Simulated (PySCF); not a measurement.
**C₅H₄AlF₃O₂: density, localisation and related maps**

Input file:

```
{"job": {"kind": "uv", "xc": "CAM-B3LYP", "basis": "def2-SVPD", "ip": false}, "charge": 0, "multiplicity": 1}
F     -3.846852     0.749057     0.927011
C     -2.635046     0.781442     0.443940
F     -2.416334     1.857980    -0.276133
C     -1.706523    -0.154646     0.666492
F     -2.073949    -1.231944     1.373835
C     -0.325923    -0.153924     0.181348
C      0.273558    -1.387616    -0.139163
O      1.455416    -1.550890    -0.548387
Al     2.743487    -0.244198    -0.921946
O      1.604719     1.125356    -0.339719
C      0.422188     1.034871     0.088346
H     -0.328274    -2.302251    -0.006576
H      3.940921    -0.385638     0.105643
H      2.923444    -0.134084    -2.492909
H     -0.049734     1.977374     0.412048
```

Launched as:

```sh
OMP_NUM_THREADS=1 python probes_run.py task.json out
```

Geometry: PBE0-D3(BJ)/def2-SVP.

Method: CAM-B3LYP/def2-SVPD, SCF density, gas phase (PySCF 2.14.0).

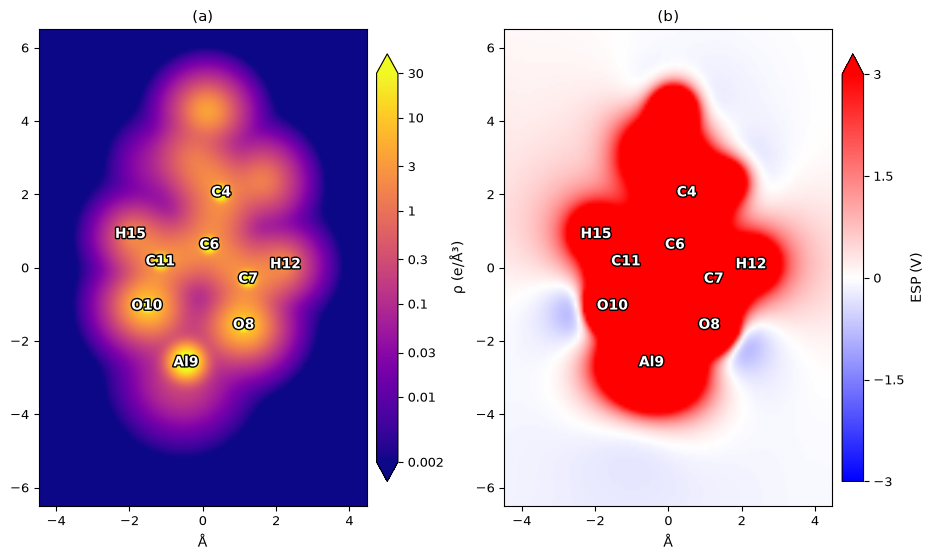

Figure 1. (a) electron density; (b) electrostatic potential on the plane of atoms C6, C7 and O8.

Interpret the plot.

Answer.
- The plane passes through C, O, Al and H nuclei.
- C–O (1.26 Å): ρ is about 2.9 e/Å³ halfway.
- Al–O (1.87 Å): ρ is about 0.57 e/Å³ halfway.
- C–H (1.10 Å): ρ at the midpoint is about 2 e/Å³.
- C–C (1.41 Å): ρ is about 2.1 e/Å³ halfway.
- C–C (1.46 Å): the density is about 1.8 e/Å³ at the midpoint.
- In this plane, outside the dense part of the molecule, the potential is most negative (−0.8 V) near O8.

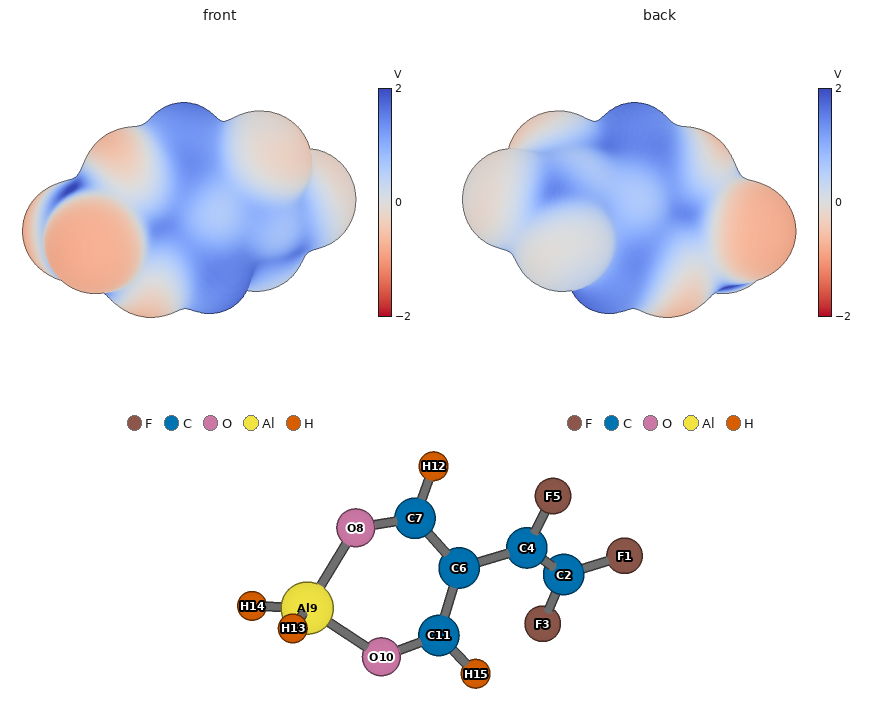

Figure 2. The molecular electrostatic potential painted on the density surface at 0.002 e/bohr³, seen from the front and from behind; red is negative and blue positive. The bare structure is drawn below in the same view.

Which sites attract a positive test charge, and which a negative one?

Answer. A positive charge is drawn to the negative regions and a negative charge to the positive ones. The most negative region (about −0.8 V) lies over H13 and H14, the most positive (about +1.9 V) over Al9.

Time and hardware: the TDDFT CAM-B3LYP/def2-SVPD run behind this (15 atoms in its input) took 97 s of wall time on one thread of Arm Neoverse V2, with a peak memory of 1.3 GiB. The host was shared, so the time is rough.
